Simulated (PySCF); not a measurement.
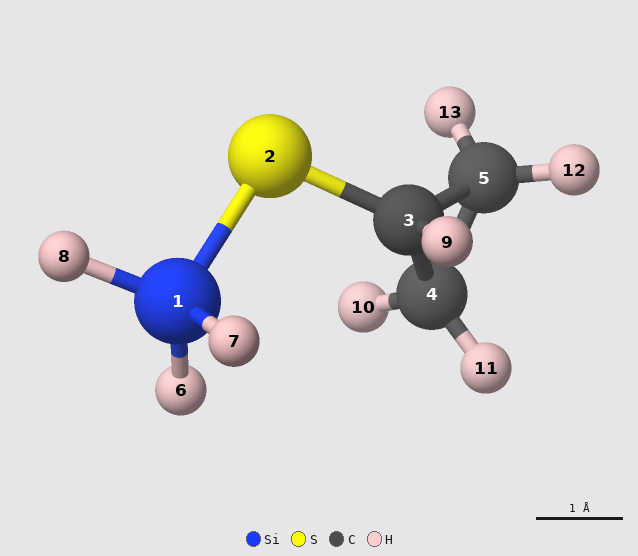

The atoms are numbered. The computed structure is the end point of a GFN2-xTB optimisation. No frequency run is at hand to confirm it as a minimum.

List the bonds and their lengths.

```
  bond  length (Å)   order
Si1–S2       2.141  single
Si1–H6       1.459  single
Si1–H7       1.459  single
Si1–H8       1.451  single
 S2–C3       1.803  single
 C3–C4       1.496  single
 C3–C5       1.494  single
 C3–H9       1.081  single
 C4–C5       1.498  single
C4–H10       1.080  single
C4–H11       1.080  single
C5–H12       1.080  single
C5–H13       1.079  single
```

The PBE0/pcSseg-1 NMR shielding run behind this (13 atoms in its input) took 12 s (wall time) on one thread (processor not recorded).
